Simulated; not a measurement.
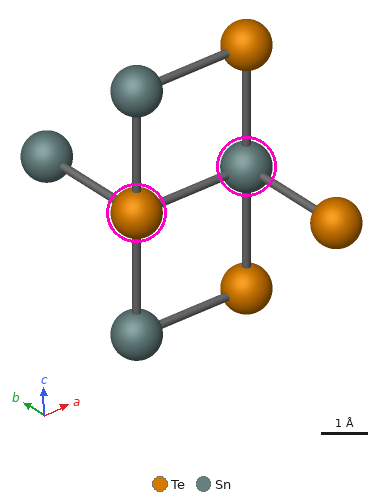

Perfect SnTe. Style: ball-and-stick. Shown: the atoms within 4.6 Å of one point, in a slice 5.0 Å thick across the line of sight, from a free direction.

Computed with DFT, PBEsol, PAW, plane waves. Settings: plane-wave cutoff 420 eV; k-point mesh 1 × 1 × 1; mesh shifted by (0.25, 0.25, 0.25); no spin polarisation. Fermi-Dirac smearing of 0.01 eV. The axes drawn are those of the host's conventional cell.

A tin atom is taken out (a vacancy) and a tellurium atom is taken out (a vacancy), the two sites 3.1 Å apart at the ringed places, in charge state 0. The supercell has 64 sites, and the atoms are relaxed at the host's cell.

Predict the relaxed surroundings of the defect.

Around the empty Sn site the host had 6 Te at 3.14 Å; after relaxation the nearest atoms are 5 Te at 3.12 to 3.21 Å. Around the empty Te site the host had 6 Sn at 3.14 Å; after relaxation the nearest atoms are 5 Sn at 3.19 to 3.29 Å. Of the host's atoms, a tin atom moves furthest from its site, by 0.16 Å.

The relaxed defect, seen from the same direction:

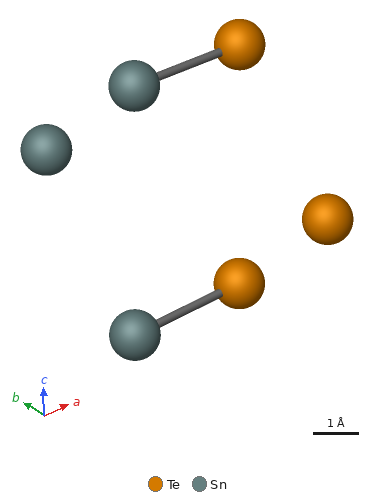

The PBEsol relaxation behind this (62 atoms in its input) took 11 s of wall time on one NVIDIA H100 GPU, with 4 threads of AMD EPYC 7R13. The command was `dft run in.yaml --threads 4 --pin off --max-ram 61750MiB --runs-dir r --events-out ev --progress --plain --backend cuda --devices 0, --max-vram 37GiB`. The machine was shared with other jobs. The program was a development build.
